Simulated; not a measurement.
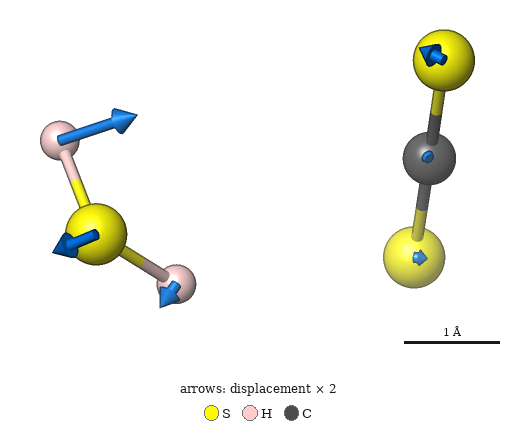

This is a relaxation of CH$_{2}$S$_{3}$. The starting structure is drawn; blue arrows show the displacements, 2 times their true length. The two geometries are superimposed by the best rigid fit.

Style: ball-and-stick. Shown from a free direction.

Theory: RKS PBE0-D4/def2-TZVP.

Input
```yaml
crystal:
  periodic: [false, false, false]
  atoms:
    - {symbol: S, position_ang: [-0.622054, -0.046717, -1.994462]}
    - {symbol: H, position_ang: [0.465478, 0.768129, -2.085506]}
    - {symbol: H, position_ang: [0.021816, -0.858714, -1.110196]}
    - {symbol: S, position_ang: [-0.908403, 1.284310, 1.865219]}
    - {symbol: C, position_ang: [0.044317, 0.048052, 1.733025]}
    - {symbol: S, position_ang: [0.998846, -1.195061, 1.591820]}
basis:
  gaussian: {orbitals: def2-TZVP}
hamiltonian: {xc: pbe0, dispersion: d4}
relax: {f_tol: 0.005, max_steps: 200}
```

Run as
```bash
dft run in.yaml --threads 4 --pin off --events-out ev --progress --plain --max-ram 9574MiB
```

> Atoms of which element are displaced furthest, and by how much?

Hydrogen: up to 0.48 Å, against 0.30 Å for sulfur.

> Describe the change and its energy.

H2 moves most after the best rigid fit: 0.48 Å. By element the largest moves are H 0.48 Å, S 0.30 Å, C 0.05 Å. Among the contacts that change: C5–S6 1.574 → 1.550 Å, S1–H2 1.362 → 1.342 Å. After 25 accepted moves (32 points after the start) the energy has fallen by 4.13 kJ/mol. Largest force component: 0.94 eV/Å at the start, 0.0036 eV/Å at the end. The line search rejected the trial steps at points 5, 7, 12, 17, 19, 20, 23 of the run. The forces were under the threshold at step 16, but the run went on from there.

Limits of the set-up: the start holds two separate molecules, 2.9 Å apart at their closest, whose relative position is a soft coordinate.

The PBE0-D4/def2-TZVP relaxation behind this (6 atoms in its input) took 58 s of wall time on 4 threads of Intel Xeon at 2.6 GHz. The host was shared, and the program was a development build.
